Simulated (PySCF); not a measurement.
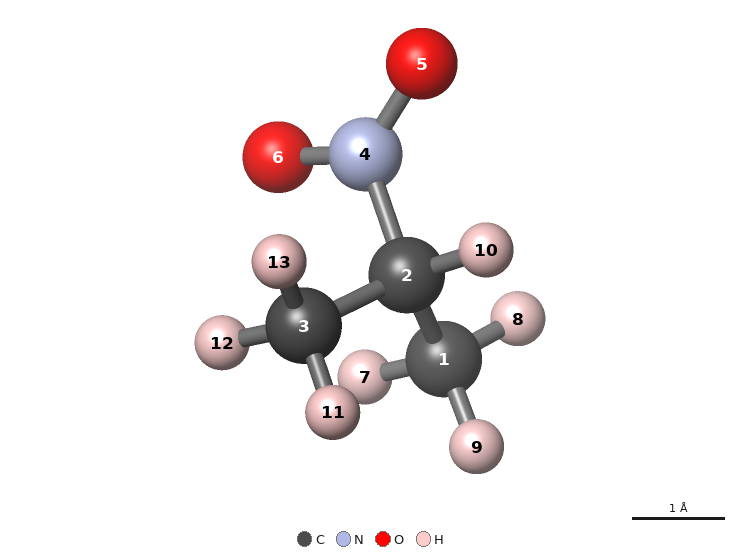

The view is orthographic, and the bar gives the scale. The computed structure is the end point of a PBE0-D3(BJ)/def2-SVP optimisation. No frequency run is at hand to confirm it as a minimum.

Write Cartesian coordinates in Å in the frame of the picture: x to the right, y up, z towards the viewer, origin at the mean of the atomic positions.

```xyz
13
C3H7NO2
C    0.73  -0.78  -0.91
C    0.33   0.14   0.22
C   -0.80  -0.41   1.08
N   -0.13   1.46  -0.36
O    0.49   2.45  -0.04
O   -1.08   1.43  -1.11
H   -0.13  -0.97  -1.57
H    1.54  -0.33  -1.51
H    1.09  -1.73  -0.51
H    1.19   0.42   0.84
H   -0.48  -1.36   1.54
H   -1.69  -0.60   0.46
H   -1.07   0.29   1.88
```

The PBE0-D3(BJ)/def2-SVP geometry optimisation behind this (13 atoms in its input) needed 23 s of wall time on one thread of Arm Neoverse V1, with a peak memory of 0.51 GiB. The host was shared with other jobs.
